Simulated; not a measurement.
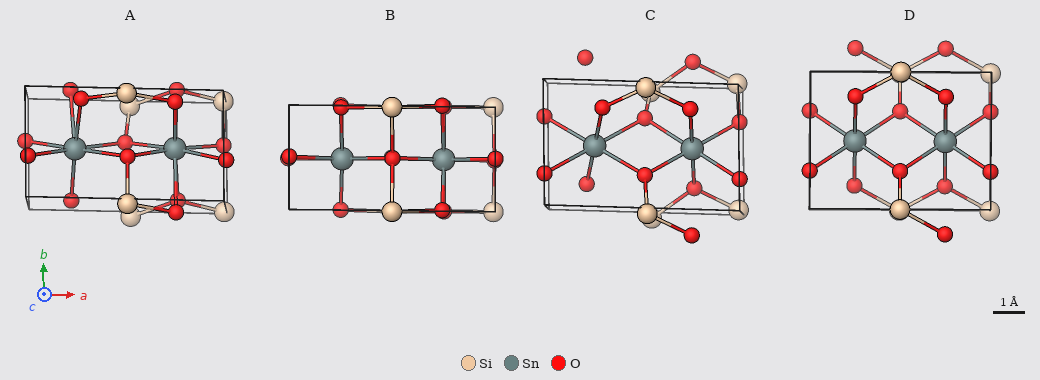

4 geometries from one relaxation of crystalline SiSnO4 (built on the NaHoF4-123 type type), in shuffled order. The picture is a ball-and-stick view of the cell of the calculation, seen along the c axis.

Case: shaken.

These are results of DFT, PBEsol, plane waves, PAW, not measurements. Set-up: plane-wave cutoff 420 eV; k-point mesh 4 × 6 × 4; occupations fermi dirac; smearing width 0.05 eV; no spin polarisation; cell and atoms relaxed; force threshold 0.01 eV/Å; at most 120 steps.

Put them in the order of the run, from the start to the converged end.

Answer. B, A, C, D. They are steps 0, 4, 9, 32, at +7.797 eV per cell of the calculation, +4.497 eV per cell of the calculation, +1.492 eV per cell of the calculation relative to the last. After 25 accepted moves (32 points after the start) the energy has fallen by 7.797 eV per cell of the calculation. The largest force component goes from 1.1 to 0.0013 eV/Å. The pressure goes from 0.06 to 0.01 GPa. The line search rejected the trial steps at points 11, 15, 27 of the run, counted from 0. At 4 points the geometry stayed and the basis and grid were re-selected for the new cell (energy shift of 0.714 eV per cell of the calculation at most each time). An O atom moves most relative to the cell: 1.06 Å roughly along [0 −3 −1]. By element the largest moves are O 1.06 Å, Si 0.06 Å, Sn 0.06 Å. The volume changes by +5.1 %, with a 6.740 → 5.905 Å (−12.4 %), b 3.415 → 4.492 Å (+31.5 %), c 4.925 → 4.492 Å (−8.8 %), α 88.8° → 88.5°, β 90.6° → 90.0°, γ 90.7° → 90.0°. Near-neighbour distances that change, for instance: O–Si 2.027 → 3.498 Å, O–Si 2.074 → 3.498 Å, O–Si 2.149 → 3.498 Å, O–Sn 2.108 → 3.336 Å. Near contacts open: O–Si (2.03 → 3.50 Å), O–Si (2.04 → 3.50 Å), O–Si (2.07 → 3.50 Å), O–Si (2.15 → 3.50 Å). Among the angles between lasting bonds that change: Si–O–Sn 107.4° → 133.0°, Si–O–Sn 107.6° → 133.0°, O–Sn–O 65.2° → 90.0°. The space group (tolerance 0.01 Å) goes from P1 (No. 1) to Cmmm (No. 65). Cost: 110 s on 1 × NVIDIA H100 80GB HBM3 with 2 threads of AMD EPYC 7R13 Processor (Zen 3), on a shared host, peak memory 1.3 GiB.
